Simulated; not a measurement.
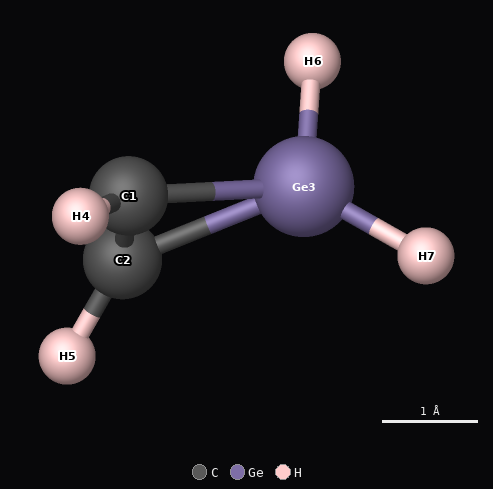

Fig. 1: The structure as given in the input (ball-and-stick view, seen at a tilt; atoms are numbered from 1 in the order of the input). Sticks mark near contacts. Bond lengths as drawn: C–C 1.29 Å, C–Ge 2.06 Å, C–H 1.20 Å and Ge–H 1.52 to 1.55 Å.

# C2H4Ge: a changed input and its effect

System: C2H4Ge, SMILES [CH]1=[CH][GeH2]1.
Method of run A: RHF/def2-TZVP.

Text and figures count atoms from 1; the logs count them from 0 in places.

**Input file, run A**
```yaml
crystal:
  periodic: [false, false, false]
  atoms:
    - { symbol: C, position_ang: [-0.914292, -0.534038, -0.384355] }
    - { symbol: C, position_ang: [-0.043963, 0.066268, -1.123458] }
    - { symbol: Ge, position_ang: [0.504448, 0.316881, 0.851169] }
    - { symbol: H, position_ang: [-1.503225, -1.5591, -0.570161] }
    - { symbol: H, position_ang: [0.403209, -0.243947, -2.189236] }
    - { symbol: H, position_ang: [-0.016011, 1.687286, 1.350993] }
    - { symbol: H, position_ang: [1.629098, -0.370062, 1.61695] }
basis:
  gaussian: { orbitals: def2-TZVP }
hamiltonian:
  xc: hf
output:
  forces: true
```

Launched with:
```bash
dft run input.yaml --threads 1 --pin off --max-ram 2560MiB --backend cpu --events-out ev --progress --plain --runs-dir out
```

Hardware: 1 thread of Arm Neoverse V2, 112 GiB of memory available, shared host.

**Output (run A)**
```
Engine: dft, aarch64-unknown-linux-gnu
Functional definition: HF
  exchange = exact_x
  correlation = 0
1107 factors; their error is unknown
mean field evaluation 1: about -58590.5028 eV, gradient 3.1e1 eV
mean field evaluation 2: about -58592.3566 eV, gradient 2.0e1 eV
mean field evaluation 4: about -58593.3834 eV, gradient 1.1e0 eV
mean field evaluation 8: about -58594.5443 eV, gradient 6.1e-1 eV
mean field -58594.54482969 eV, -2153.3098056820 hartree, gradient 2.7e-5 eV, S^2 0.000000; 0 other end points of the search recorded, 0 dependent functions left out
the calculation of the forces begins
reference -58594.54482969 eV, -2153.3098056820 hartree; 24, 24 occupied and 110, 110 virtual orbitals, 1107 factors
Total energy: -58594.54482969 eV, -2153.3098056820 hartree
Atom 0 at    -0.914292    -0.534038    -0.384355 Å, force    -0.599055    -3.485048     1.755140 eV/Å
Atom 1 at    -0.043963     0.066268    -1.123458 Å, force     3.491625    -0.662607    -1.720548 eV/Å
Atom 2 at     0.504448     0.316881     0.851169 Å, force    -2.815209     0.406323    -2.984146 eV/Å
Atom 3 at    -1.503225    -1.559100    -0.570161 Å, force     1.024169     3.027127     0.469948 eV/Å
Atom 4 at     0.403209    -0.243947    -2.189236 Å, force    -1.445789     1.322632     2.567308 eV/Å
Atom 5 at    -0.016011     1.687286     1.350993 Å, force     0.443486    -0.479015     0.133827 eV/Å
Atom 6 at     1.629098    -0.370062     1.616950 Å, force    -0.099227    -0.129414    -0.221529 eV/Å
Dipole moment:     0.256826    -0.194404     0.144326 e Å
```

For run B the input was changed thus:
```diff
-    - { symbol: C, position_ang: [-0.914292, -0.534038, -0.384355] }
-    - { symbol: C, position_ang: [-0.043963, 0.066268, -1.123458] }
-    - { symbol: Ge, position_ang: [0.504448, 0.316881, 0.851169] }
-    - { symbol: H, position_ang: [-1.503225, -1.5591, -0.570161] }
-    - { symbol: H, position_ang: [0.403209, -0.243947, -2.189236] }
-    - { symbol: H, position_ang: [-0.016011, 1.687286, 1.350993] }
-    - { symbol: H, position_ang: [1.629098, -0.370062, 1.61695] }
+    - { symbol: C, position_ang: [-0.80183, -0.472098, -0.160278] }
+    - { symbol: C, position_ang: [0.100494, 0.150273, -0.926583] }
+    - { symbol: Ge, position_ang: [0.458348, 0.28873, 0.774039] }
+    - { symbol: H, position_ang: [-1.426289, -1.431972, -0.324145] }
+    - { symbol: H, position_ang: [0.520489, -0.08902, -1.977533] }
+    - { symbol: H, position_ang: [0.070908, 1.637567, 1.413036] }
+    - { symbol: H, position_ang: [1.60826, -0.313045, 1.638726] }
```

Predict how the results change.

With the same method and basis, run B lies 0.8 kcal/mol lower. The largest force goes from 4.123 to 8.791 eV/Å.

**Output (run B)**
```
Engine: dft, aarch64-unknown-linux-gnu
Functional definition: HF
  exchange = exact_x
  correlation = 0
1107 factors; their error is unknown
mean field evaluation 1: about -58591.2402 eV, gradient 2.9e1 eV
mean field evaluation 2: about -58592.9388 eV, gradient 1.4e1 eV
mean field evaluation 4: about -58593.4315 eV, gradient 6.7e-1 eV
mean field evaluation 8: about -58594.5807 eV, gradient 6.0e-1 eV
mean field -58594.58110300 eV, -2153.3111387017 hartree, gradient 1.3e-5 eV, S^2 0.000000; 0 other end points of the search recorded, 0 dependent functions left out
the calculation of the forces begins
reference -58594.58110300 eV, -2153.3111387017 hartree; 24, 24 occupied and 110, 110 virtual orbitals, 1107 factors
Total energy: -58594.58110300 eV, -2153.3111387017 hartree
Atom 0 at    -0.801830    -0.472098    -0.160278 Å, force    -2.951673    -4.476857    -3.171793 eV/Å
Atom 1 at     0.100494     0.150273    -0.926583 Å, force     0.092212    -2.376072    -5.764680 eV/Å
Atom 2 at     0.458348     0.288730     0.774039 Å, force     3.520120     3.703349     7.154087 eV/Å
Atom 3 at    -1.426289    -1.431972    -0.324145 Å, force     0.849077     2.449841     0.061092 eV/Å
Atom 4 at     0.520489    -0.089020    -1.977533 Å, force    -1.415053     0.887445     1.983834 eV/Å
Atom 5 at     0.070908     1.637567     1.413036 Å, force     0.198693    -0.023978     0.215132 eV/Å
Atom 6 at     1.608260    -0.313045     1.638726 Å, force    -0.293375    -0.163728    -0.477673 eV/Å
Dipole moment:     0.100951    -0.245287    -0.080403 e Å
```

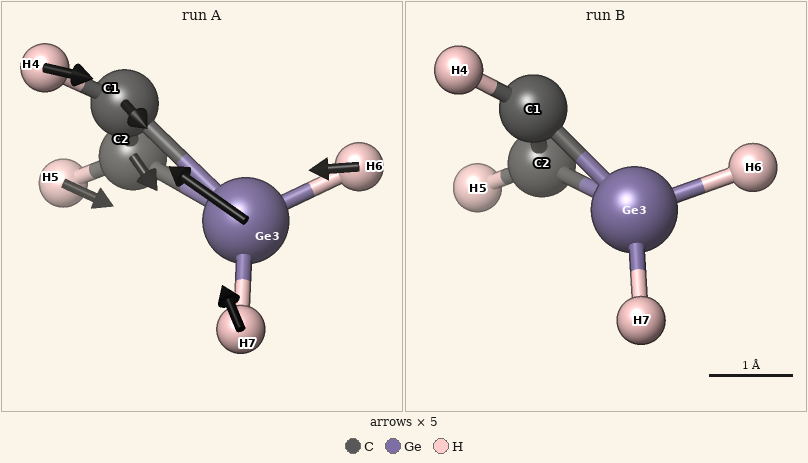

Fig. 2: The two input geometries at one scale (ball-and-stick view, seen at a tilt). The black arrows on the first give the shifts of the atoms after the best rigid fit, magnified 5 times. Ge3 moves most after the best rigid fit: 0.25 Å. By element the largest moves are Ge 0.25 Å, H 0.14 Å, C 0.11 Å. Among the contacts that change: C1–Ge3 2.065 → 1.744 Å, C1–C2 1.290 → 1.337 Å, C1–H4 1.197 → 1.157 Å, Ge3–H7 1.524 → 1.560 Å.

**The two runs side by side**

| quantity | run A | run B |
| --- | --- | --- |
| outcome | converged | converged |
| total energy (hartree) | −2153.309806 | −2153.311139 |
| largest force (eV/Å) | 4.123 | 8.791 |
| basis functions | 134 | 134 |
| wall time (shared host) | 2.5 s | 2.6 s |
